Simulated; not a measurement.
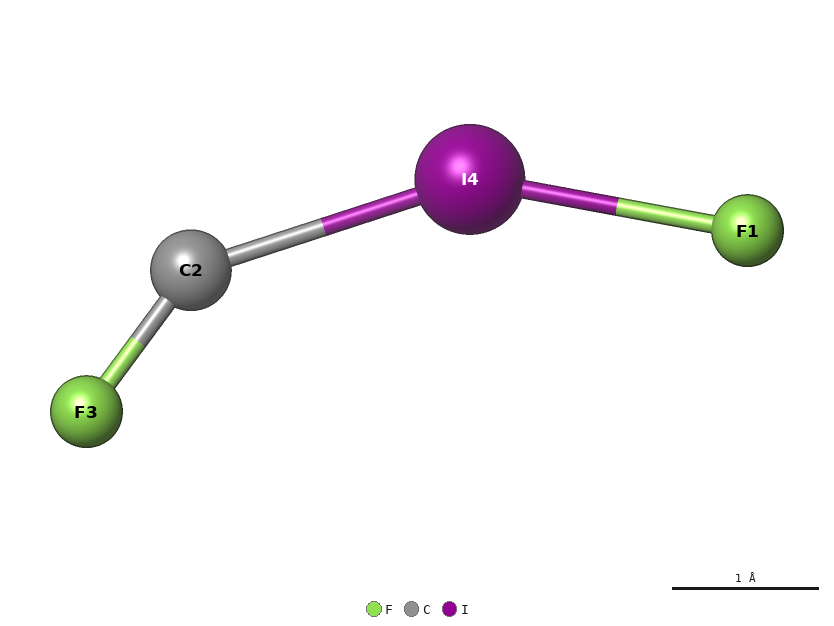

Orthographic view. Atoms fade into the background with distance from the viewer. Charge +1, singlet. The geometry was computed by an optimisation with PBE-D4/def2-SVP. No frequency run is at hand to confirm it as a minimum.

Write a Z-matrix (Å, degrees) in the order of the atom numbers, with these reference atoms: 2 to 1; 3 to 2, 1; 4 to 1, 3, 2.

```
F  
C    1   3.854
F    2   1.230   1   128.9
I    1   1.963   3    26.7   2     0.0
```

Cost: the calculation behind this (4 atoms in its input) took 7.5 s on 2 threads of Intel Xeon Platinum 8259CL. The host was shared, so the time is rough. The program was a development build.
